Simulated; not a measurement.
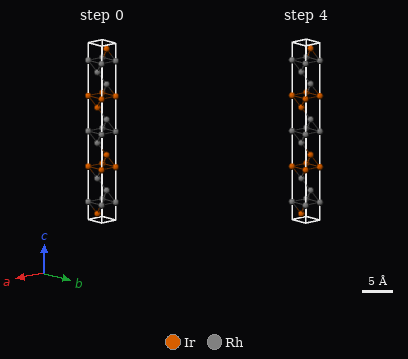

The structure of solid Ir$_{2}$Rh$_{3}$ (a generated structure, set up in R-3m) (coarse preliminary run) before (left) and after (right) a relaxation, at one scale.

A ball-and-stick model of the conventional cell (3 times the calculation's cell), seen from a free direction. Lengths and directions refer to the drawn axes.

Theory: DFT PBE, scalar-relativistic, plane waves, PAW. (plane-wave cutoff 420 eV; k-point mesh 6 × 6 × 6; occupations gaussian; smearing width 0.1 eV; no spin polarisation; cell and atoms relaxed; force threshold 0.04 eV/Å; at most 70 steps)

### Summarise the run.

Over 2 accepted moves (4 points after the start) the energy falls by 71.5 meV per cell of the calculation. The largest force component goes from 0.12 to 0.011 eV/Å. The pressure goes from 9.72 to 0.00 GPa. The line search rejected the trial step at point 1 of the run. At 1 point the geometry stayed and the basis and grid were re-selected for the new cell (energy shift of 1.3 meV per cell of the calculation at most each time). The largest moves relative to the cell, 0.006 Å, are those of Rh atoms. Largest moves by element: Rh 0.006 Å, Ir 0.003 Å. The volume changes by +3.1 %, with a = b 2.694 → 2.731 Å (+1.4 %), c 32.994 → 33.084 Å (+0.3 %). Among the contacts that change: Ir–Ir 2.694 → 2.731 Å, Rh–Rh 2.694 → 2.731 Å, Ir–Rh 2.694 → 2.713 Å, Rh–Rh 2.694 → 2.707 Å. The space group stays R-3m (No. 166).

The PBE cell relaxation behind this (5 atoms in its input) took 7.2 s on 4 threads of Arm Neoverse V2, with a peak memory of 0.46 GiB. Launch command: `dft run input.yaml --threads 4 --pin off --max-ram 8192MiB --backend cpu --events-out ev --progress --plain --runs-dir out`. The host was shared, and the program was a development build.
